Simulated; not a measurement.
# InH2+ (singlet): inputs that go wrong at distance In1–H2 = 3.721 Å

2 inputs are run for InH2+ (singlet) as typed; the log has to tell whether the result can be used and what must change.

Program: an electronic-structure code, Gaussian basis. Level of theory: the settings change from run to run. These are calculated values, not measurements.

31 further runs of the same task are left out: 12 for a known fault of the program, 1 for a mislabelled method, 14 that didn't finish, 4 set aside as unsound or not needed.

### Step 1. The system

The geometry derives from a PBE0/def2-TZVP stationary point (not a proven minimum). One bond is set to the value named and the two fragments are kept rigid. No spin-orbit coupling is included. Elements past krypton take def2 core potentials.

3 atoms, charge 1, spin multiplicity 1.

Atoms are counted from 1 here; the program's logs count them from 0.

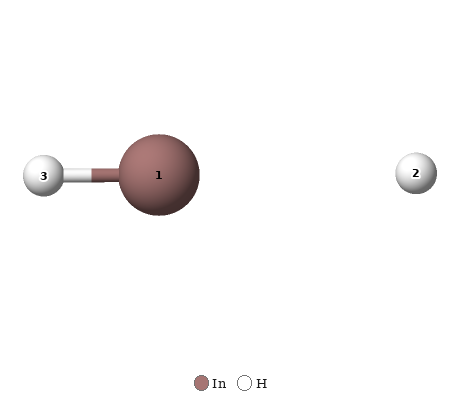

The geometry (indium brown, hydrogen white); atoms are numbered from 1 in the order of the file.

As a file:

```xyz
3
charge 1, multiplicity 1
In    0.0000    0.0000    0.6852
H     0.0000    0.0000   -3.0358
H     0.0000    0.0000    2.3506
```

### Step 2. Try 1

File in.yaml:

```yaml
crystal:
  periodic: [false, false, false]
  atoms:
    - {symbol: In, position_ang: [0.000000, 0.000000, 0.685200]}
    - {symbol: H, position_ang: [0.000000, 0.000000, -3.035800]}
    - {symbol: H, position_ang: [0.000000, 0.000000, 2.350600]}
basis:
  gaussian: {orbitals: def2-SVP, fitting: {mean_field: def2-universal-jkfit}}
total_charge: 1
magnetization: {spin_polarized: false}
correlation: {method: mrci, electrons: valence, diis_vectors: 12}
```

Command:

```bash
$ dft run in.yaml --threads 1 --pin off --events-out ev --progress --plain --max-ram 2393MiB
```

Log:

```text
Error: YAML parse error: error: line 11 column 23: unknown variant `mrci`, expected one of mp2, rpa, ccsd, ccsd_t, bccd, bccd_t, ccsdt, ccsdt_q, ccsdt_q_b, ccsdtq, fci, sc_nevpt2, fic_nevpt4_sd, fic_mrcisd_q, fic_mrcisd_q_relaxed
  --> <input>:11:23
   |
 9 | total_charge: 1
10 | magnetization: {spin_polarized: false}
11 | correlation: {method: mrci, electrons: valence, diis_vectors: 12}
   |                       ^ unknown variant `mrci`, expected one of mp2, rpa, ccsd, ccsd_t, bccd, bccd_t, ccsdt, ccsdt_q, ccsdt_q_b, ccsdtq, fci, sc_nevpt2, fic_nevpt4_sd, fic_mrcisd_q, fic_mrcisd_q_relaxed
```

Run time: 0.03 s. Hardware: 1 thread of Arm Neoverse V2, shared host.

What is wrong: The run was refused. The method's name isn't one that the program knows. Cure: name one from the list in the message.

### Step 3. Try 2

File in.yaml:

```yaml
crystal:
  periodic: [false, false, false]
  atoms:
    - {symbol: In, position_ang: [0.000000, 0.000000, 0.685200]}
    - {symbol: H, position_ang: [0.000000, 0.000000, -3.035800]}
    - {symbol: H, position_ang: [0.000000, 0.000000, 2.350600]}
basis:
  gaussian: {orbitals: def2-SVP}
total_charge: 1
correlation: {method: fic_mrcisd_q, electrons: outside_noble_gas, active_space: {window: {electrons: 2, orbitals: 2}, states: [{multiplicity: 1, weights: [1, 1]}], root: 2}}
```

Same command.

Log:

```text
Error: the active space averages no state 2, counted from zero
```

Wall time 0.03 s (1 thread of Arm Neoverse V2, shared host).

Diagnosis: The run was refused. The root asked for lies beyond the states averaged. To mend it, average more states or name a lower root.

### Step 4. Summary

```csv
try,level,ended,cause,time
1,'mrci'/def2-SVP,refused,the method's name isn't one that the program knows,0.03 s
2,"MRCISD+Q(2,2)/def2-SVP",refused,the root asked for lies beyond the states averaged,0.03 s
```

2 refused.
